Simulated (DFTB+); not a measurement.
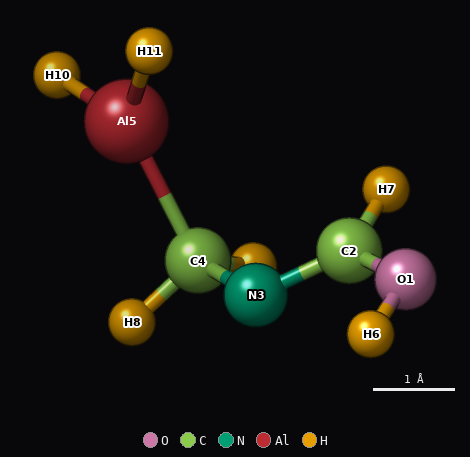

Figure 1. The input geometry (ball-and-stick view, seen at a tilt; atoms are numbered from 1 in the order of the input). Sticks mark near contacts. Bond lengths as drawn: Al–C 1.96 Å, Al–H 1.56 to 1.62 Å, C–H 1.08 to 1.13 Å, C–N 1.32 to 1.51 Å, C–O 1.36 Å and H–O 1.07 Å.

**Geometry relaxation, with input and output: C2H6AlNO (part 1 of 5)**

System: C2H6AlNO, SMILES OC=N[CH2][AlH2].
Method: GFN1-xTB, R-SCC, dispersion built in (DFTB+ 25.1).

The geometry: force field.

What the program printed
```
|  DFTB+ development version (commit: a23bfb2)

Reading input file 'dftb_in.hsd'
Parser version: 14

--------------------------------------------------------------------------------
WARNING!
-> This driver is deprecated and will be removed in future versions.
Please use the GeometryOptimisation driver instead.
Path: dftbplusinput/Driver/ConjugateGradient
Line: 4-9 (File: dftb_in.hsd)

Processed input in HSD format written to 'dftb_pin.hsd'

Starting initialization...
--------------------------------------------------------------------------------
OpenMP threads:              1
Chosen random seed:          957318426
Current stacksize:           unlimited
Mode:                        Conjugate gradient relaxation
Self consistent charges:     Yes
SCC-tolerance:                 0.100000E-04
Max. scc iterations:                    100
Shell resolved Hubbard:      Yes
Spin polarisation:           No
Nr. of up electrons:            14.000000
Nr. of down electrons:          14.000000
Periodic boundaries:         No
Electronic solver:           Relatively robust
Mixer:                       Broyden mixer
Mixing parameter:                  0.200000
Nr. of chrg. vec. in memory:            100
Max. SCC-cycles:                        100
Nr. of moved atoms:                      11
Max. nr. of geometry steps:             100
Force tolerance:               0.100000E-02
tblite library version:      0.3.0
-> parametrization:          GFN1-xTB
-> repulsion:                Yes
-> dispersion:               Yes
-> halogen bonding:          Yes
-> electrostatics:           Yes
   -> isotropic:             Yes
   -> anisotropic:           No
   -> third-order:           Yes
Electronic temperature:              0.950045E-03 H      0.258520E-01 eV
Initial charges:             Set automatically (system chrg:   0.000E+00)
Included shells:             O:  s, p
                             C:  s, p
                             N:  s, p
                            Al:  s, p, d
                             H:  s, s2
Extra options:
                             Mulliken analysis
Force type                   original

--------------------------------------------------------------------------------

***  Geometry step: 0

 iSCC Total electronic   Diff electronic      SCC error
    1   -0.16446264E+02    0.00000000E+00    0.14526046E+01
    2   -0.16620588E+02   -0.16446264E+02    0.85517151E+00
    3   -0.16657708E+02   -0.17432455E+00    0.72916990E+00
    4   -0.16609210E+02   -0.37119763E-01    0.56270653E+00
    5   -0.16638538E+02    0.48498474E-01    0.50325966E+00
    6   -0.16676490E+02   -0.29328206E-01    0.47354469E-01
    7   -0.16676691E+02   -0.37951973E-01    0.38115979E-01
    8   -0.16676927E+02   -0.20171648E-03    0.13971988E-02
    9   -0.16676928E+02   -0.23574181E-03    0.23462284E-02
   10   -0.16676929E+02   -0.11318822E-05    0.21214356E-03
   11   -0.16676929E+02   -0.75162008E-06    0.63606549E-03
   12   -0.16676929E+02    0.28456910E-07    0.31867854E-03
   13   -0.16676929E+02   -0.37660605E-07    0.11572754E-03
   14   -0.16676929E+02   -0.10212737E-07    0.28239792E-05

Total Energy:                      -16.5677358156 H         -450.8310 eV
Extrapolated to 0K:                -16.5677358156 H         -450.8310 eV
Total Mermin free energy:          -16.5677358156 H         -450.8310 eV
Force related energy:              -16.5677358156 H         -450.8310 eV

Maximal force component:             0.665483E-01
Averaged force norm:                 0.367000E-01

--------------------------------------------------------------------------------

***  Geometry step: 1

 iSCC Total electronic   Diff electronic      SCC error
    1   -0.16740208E+02    0.00000000E+00    0.14135790E+00
    2   -0.16742549E+02   -0.63278799E-01    0.84781376E-01
    3   -0.16743389E+02   -0.23412889E-02    0.40614701E-01
    4   -0.16743406E+02   -0.84021937E-03    0.14408765E-01
    5   -0.16743410E+02   -0.16583531E-04    0.21020856E-02
    6   -0.16743412E+02   -0.41332241E-05    0.89417706E-03
    7   -0.16743412E+02   -0.18023223E-05    0.45903177E-03
    8   -0.16743412E+02   -0.28023730E-06    0.17266097E-03
    9   -0.16743412E+02   -0.34322895E-07    0.27353508E-04
   10   -0.16743412E+02   -0.42833435E-08    0.12626778E-04
   11   -0.16743412E+02   -0.15176482E-09    0.19486984E-05

Total Energy:                      -16.5543521468 H         -450.4668 eV
Extrapolated to 0K:                -16.5543521468 H         -450.4668 eV
Total Mermin free energy:          -16.5543521468 H         -450.4668 eV
Force related energy:              -16.5543521468 H         -450.4668 eV

Maximal force component:             0.201506E+00
Averaged force norm:                 0.991653E-01

--------------------------------------------------------------------------------

***  Geometry step: 2

 iSCC Total electronic   Diff electronic      SCC error
    1   -0.16698007E+02    0.00000000E+00    0.10957518E+00
    2   -0.16699747E+02    0.45405671E-01    0.59251637E-01
    3   -0.16700127E+02   -0.17405584E-02    0.28657458E-01
    4   -0.16700147E+02   -0.37942699E-03    0.11812654E-01
    5   -0.16700151E+02   -0.20225852E-04    0.13122389E-02
    6   -0.16700152E+02   -0.42826308E-05    0.98873936E-03
    7   -0.16700152E+02   -0.62226692E-06    0.28528713E-03
    8   -0.16700152E+02   -0.17008305E-06    0.83144029E-04
    9   -0.16700152E+02   -0.13812265E-07    0.11240598E-04
   10   -0.16700152E+02   -0.90022922E-09    0.64354861E-05

Total Energy:                      -16.5773689527 H         -451.0932 eV
Extrapolated to 0K:                -16.5773689527 H         -451.0932 eV
Total Mermin free energy:          -16.5773689527 H         -451.0932 eV
Force related energy:              -16.5773689527 H         -451.0932 eV

Maximal force component:             0.395661E-01
Averaged force norm:                 0.177151E-01

--------------------------------------------------------------------------------

***  Geometry step: 3

 iSCC Total electronic   Diff electronic      SCC error
    1   -0.16708638E+02    0.00000000E+00    0.16990244E-01
    2   -0.16708666E+02   -0.84856619E-02    0.13126419E-01
    3   -0.16708675E+02   -0.28171851E-04    0.80316455E-02
    4   -0.16708675E+02   -0.93940652E-05    0.27998706E-02
    5   -0.16708676E+02   -0.29981338E-06    0.53854399E-03
    6   -0.16708676E+02   -0.47767844E-06    0.15251654E-03
    7   -0.16708676E+02   -0.32413787E-07    0.70573335E-04
    8   -0.16708676E+02   -0.98220099E-09    0.13723849E-04
    9   -0.16708676E+02   -0.52666493E-09    0.23655828E-05

Total Energy:                      -16.5811501836 H         -451.1961 eV
Extrapolated to 0K:                -16.5811501836 H         -451.1961 eV
Total Mermin free energy:          -16.5811501836 H         -451.1961 eV
Force related energy:              -16.5811501836 H         -451.1961 eV

Maximal force component:             0.266181E-01
Averaged force norm:                 0.140447E-01

--------------------------------------------------------------------------------

***  Geometry step: 4

 iSCC Total electronic   Diff electronic      SCC error
    1   -0.16718961E+02    0.00000000E+00    0.32006466E-01
    2   -0.16719073E+02   -0.10285302E-01    0.21457672E-01
    3   -0.16719100E+02   -0.11153991E-03    0.14363372E-01
    4   -0.16719100E+02   -0.26816480E-04    0.62302981E-02
    5   -0.16719102E+02   -0.27231629E-06    0.86166154E-03
    6   -0.16719102E+02   -0.17337889E-05    0.33042783E-03
    7   -0.16719102E+02   -0.85043300E-07    0.11655145E-03
    8   -0.16719102E+02   -0.46358757E-08    0.11266828E-04
    9   -0.16719102E+02   -0.13689032E-08    0.36966560E-05

Total Energy:                      -16.5713862533 H         -450.9304 eV
Extrapolated to 0K:                -16.5713862533 H         -450.9304 eV
Total Mermin free energy:          -16.5713862533 H         -450.9304 eV
Force related energy:              -16.5713862533 H         -450.9304 eV

Maximal force component:             0.946827E-01
Averaged force norm:                 0.526989E-01

--------------------------------------------------------------------------------

***  Geometry step: 5

 iSCC Total electronic   Diff electronic      SCC error
    1   -0.16708981E+02    0.00000000E+00    0.30188682E-01
    2   -0.16709084E+02    0.10120856E-01    0.20689656E-01
    3   -0.16709110E+02   -0.10281024E-03    0.13569724E-01
    4   -0.16709111E+02   -0.26378069E-04    0.51815480E-02
    5   -0.16709112E+02   -0.62394413E-06    0.90652252E-03
    6   -0.16709112E+02   -0.14453029E-05    0.32877350E-03
    7   -0.16709112E+02   -0.84257501E-07    0.95642375E-04
    8   -0.16709112E+02   -0.55387872E-08    0.86843870E-05

Total Energy:                      -16.5811665191 H         -451.1965 eV
Extrapolated to 0K:                -16.5811665191 H         -451.1965 eV
Total Mermin free energy:          -16.5811665191 H         -451.1965 eV
Force related energy:              -16.5811665191 H         -451.1965 eV

Maximal force component:             0.282136E-01
Averaged force norm:                 0.147352E-01

--------------------------------------------------------------------------------

***  Geometry step: 6

 iSCC Total electronic   Diff electronic      SCC error
    1   -0.16727034E+02    0.00000000E+00    0.20067393E-01
    2   -0.16727087E+02   -0.17922115E-01    0.15808936E-01
    3   -0.16727100E+02   -0.52723389E-04    0.90407881E-02
    4   -0.16727100E+02   -0.12856835E-04    0.34670978E-02
    5   -0.16727101E+02    0.37682959E-07    0.45666891E-03
    6   -0.16727101E+02   -0.98261312E-06    0.18179777E-03
    7   -0.16727101E+02   -0.27746413E-07    0.40303413E-04
    8   -0.16727101E+02   -0.56943144E-08    0.15704327E-04
    9   -0.16727101E+02   -0.61205085E-09    0.24490958E-05

Total Energy:                      -16.5831192173 H         -451.2496 eV
Extrapolated to 0K:                -16.5831192173 H         -451.2496 eV
Total Mermin free energy:          -16.5831192173 H         -451.2496 eV
Force related energy:              -16.5831192173 H         -451.2496 eV

Maximal force component:             0.245034E-01
Averaged force norm:                 0.148007E-01

--------------------------------------------------------------------------------

***  Geometry step: 7

 iSCC Total electronic   Diff electronic      SCC error
    1   -0.16723382E+02    0.00000000E+00    0.42149075E-02
    2   -0.16723384E+02    0.37188833E-02    0.34077129E-02
    3   -0.16723385E+02   -0.24722746E-05    0.19230140E-02
    4   -0.16723385E+02   -0.64825348E-06    0.80626566E-03
    5   -0.16723385E+02    0.58785972E-08    0.10039791E-03
    6   -0.16723385E+02   -0.46743125E-07    0.27062380E-04
    7   -0.16723385E+02   -0.16838158E-08    0.72817675E-05

Total Energy:                      -16.5832548532 H         -451.2533 eV
Extrapolated to 0K:                -16.5832548532 H         -451.2533 eV
Total Mermin free energy:          -16.5832548532 H         -451.2533 eV
Force related energy:              -16.5832548532 H         -451.2533 eV

Maximal force component:             0.167655E-01
Averaged force norm:                 0.105270E-01

--------------------------------------------------------------------------------

***  Geometry step: 8

 iSCC Total electronic   Diff electronic      SCC error
    1   -0.16722969E+02    0.00000000E+00    0.25301127E-01
    2   -0.16723050E+02    0.41580926E-03    0.15034301E-01
    3   -0.16723065E+02   -0.80604798E-04    0.63923044E-02
    4   -0.16723066E+02   -0.15212934E-04    0.21002082E-02
    5   -0.16723066E+02   -0.95542082E-06    0.28178363E-03
    6   -0.16723066E+02   -0.19326781E-06    0.10082551E-03
    7   -0.16723066E+02   -0.31506392E-07    0.58301891E-04
    8   -0.16723066E+02   -0.35361367E-08    0.19394215E-04
    9   -0.16723066E+02   -0.39919001E-09    0.10891585E-05

Total Energy:                      -16.5846026337 H         -451.2900 eV
Extrapolated to 0K:                -16.5846026337 H         -451.2900 eV
Total Mermin free energy:          -16.5846026337 H         -451.2900 eV
Force related energy:              -16.5846026337 H         -451.2900 eV

Maximal force component:             0.122025E-01
Averaged force norm:                 0.686689E-02

--------------------------------------------------------------------------------

***  Geometry step: 9

 iSCC Total electronic   Diff electronic      SCC error
    1   -0.16719394E+02    0.00000000E+00    0.40286847E-01
    2   -0.16719622E+02    0.36721382E-02    0.23234045E-01
    3   -0.16719660E+02   -0.22777723E-03    0.10219320E-01
    4   -0.16719663E+02   -0.37909607E-04    0.32617488E-02
    5   -0.16719663E+02   -0.29276978E-05    0.46766596E-03
    6   -0.16719663E+02   -0.46810599E-06    0.19588904E-03
    7   -0.16719663E+02   -0.77601257E-07    0.10881239E-03
    8   -0.16719663E+02   -0.10211874E-07    0.32383656E-04
    9   -0.16719663E+02   -0.10750192E-08    0.19779234E-05

Total Energy:                      -16.5816586829 H         -451.2099 eV
Extrapolated to 0K:                -16.5816586829 H         -451.2099 eV
Total Mermin free energy:          -16.5816586829 H         -451.2099 eV
Force related energy:              -16.5816586829 H         -451.2099 eV

Maximal force component:             0.512155E-01
Averaged force norm:                 0.233779E-01

--------------------------------------------------------------------------------

***  Geometry step: 10

 iSCC Total electronic   Diff electronic      SCC error
    1   -0.16722780E+02    0.00000000E+00    0.37585261E-01
    2   -0.16722969E+02   -0.31164661E-02    0.22426238E-01
    3   -0.16723004E+02   -0.18872932E-03    0.97408244E-02
    4   -0.16723007E+02   -0.35457363E-04    0.31594740E-02
    5   -0.16723007E+02   -0.25815586E-05    0.46807557E-03
    6   -0.16723007E+02   -0.40093333E-06    0.16290308E-03
    7   -0.16723007E+02   -0.79155846E-07    0.10747859E-03
    8   -0.16723007E+02   -0.82810949E-08    0.30242027E-04
    9   -0.16723007E+02   -0.10358576E-08    0.20191980E-05

Total Energy:                      -16.5846067190 H         -451.2901 eV
Extrapolated to 0K:                -16.5846067190 H         -451.2901 eV
Total Mermin free energy:          -16.5846067190 H         -451.2901 eV
Force related energy:              -16.5846067190 H         -451.2901 eV

Maximal force component:             0.130395E-01
Averaged force norm:                 0.725894E-02

--------------------------------------------------------------------------------

***  Geometry step: 11

 iSCC Total electronic   Diff electronic      SCC error
    1   -0.16724944E+02    0.00000000E+00    0.34280534E-01
    2   -0.16725018E+02   -0.19364727E-02    0.16644594E-01
    3   -0.16725027E+02   -0.74053857E-04    0.72613204E-02
    4   -0.16725027E+02   -0.92751816E-05    0.21268822E-02
    5   -0.16725028E+02   -0.37874466E-06    0.45883361E-03
    6   -0.16725028E+02   -0.38791468E-06    0.21959281E-03
    7   -0.16725028E+02   -0.24783262E-07    0.51121183E-04
    8   -0.16725028E+02   -0.41827342E-08    0.76675327E-05

Total Energy:                      -16.5851561709 H         -451.3051 eV
Extrapolated to 0K:                -16.5851561709 H         -451.3051 eV
Total Mermin free energy:          -16.5851561709 H         -451.3051 eV
Force related energy:              -16.5851561709 H         -451.3051 eV

Maximal force component:             0.124800E-01
Averaged force norm:                 0.694087E-02

--------------------------------------------------------------------------------

***  Geometry step: 12

 iSCC Total electronic   Diff electronic      SCC error
    1   -0.16724662E+02    0.00000000E+00    0.90405035E-02
    2   -0.16724667E+02    0.36551011E-03    0.44248556E-02
    3   -0.16724668E+02   -0.51551933E-05    0.19224168E-02
    4   -0.16724668E+02   -0.65880291E-06    0.55224635E-03
    5   -0.16724668E+02   -0.28287833E-07    0.12379399E-03
    6   -0.16724668E+02   -0.27038592E-07    0.39935378E-04
    7   -0.16724668E+02   -0.19342643E-08    0.11949909E-04
    8   -0.16724668E+02   -0.12851231E-09    0.19267313E-05

Total Energy:                      -16.5852396699 H         -451.3073 eV
Extrapolated to 0K:                -16.5852396699 H         -451.3073 eV
Total Mermin free energy:          -16.5852396699 H         -451.3073 eV
Force related energy:              -16.5852396699 H         -451.3073 eV

Maximal force component:             0.830644E-02
Averaged force norm:                 0.480032E-02

--------------------------------------------------------------------------------

***  Geometry step: 13

 iSCC Total electronic   Diff electronic      SCC error
    1   -0.16726846E+02    0.00000000E+00    0.13829610E-01
    2   -0.16726878E+02   -0.21780626E-02    0.50699884E-02
    3   -0.16726882E+02   -0.31455759E-04    0.21172817E-02
    4   -0.16726882E+02   -0.43015118E-05    0.68170188E-03
    5   -0.16726882E+02   -0.46916373E-06    0.31084879E-03
    6   -0.16726882E+02   -0.65769012E-07    0.77965372E-04
    7   -0.16726882E+02   -0.10274057E-07    0.33097561E-04
    8   -0.16726882E+02   -0.81221785E-09    0.29693913E-05

Total Energy:                      -16.5853838340 H         -451.3113 eV
Extrapolated to 0K:                -16.5853838340 H         -451.3113 eV
Total Mermin free energy:          -16.5853838340 H         -451.3113 eV
Force related energy:              -16.5853838340 H         -451.3113 eV

Maximal force component:             0.159560E-01
Averaged force norm:                 0.812740E-02

--------------------------------------------------------------------------------

***  Geometry step: 14

 iSCC Total electronic   Diff electronic      SCC error
    1   -0.16726065E+02    0.00000000E+00    0.54854789E-02
    2   -0.16726070E+02    0.81778808E-03    0.20969673E-02
    3   -0.16726070E+02   -0.49536403E-05    0.89838269E-03
    4   -0.16726070E+02   -0.66558601E-06    0.26565802E-03
    5   -0.16726070E+02   -0.77033452E-07    0.12656608E-03
    6   -0.16726070E+02   -0.11010901E-07    0.26108945E-04
    7   -0.16726070E+02   -0.17124862E-08    0.12856602E-04
    8   -0.16726070E+02   -0.47457149E-10    0.12526133E-05
```

Run time: the DFTB+ run behind this (11 atoms in its input) needed 0.56 s of wall time on one thread of Intel Xeon 6975P-C (Granite Rapids). The command was `dftb+ > run.log`. The host was shared with other jobs, which can slow a run.
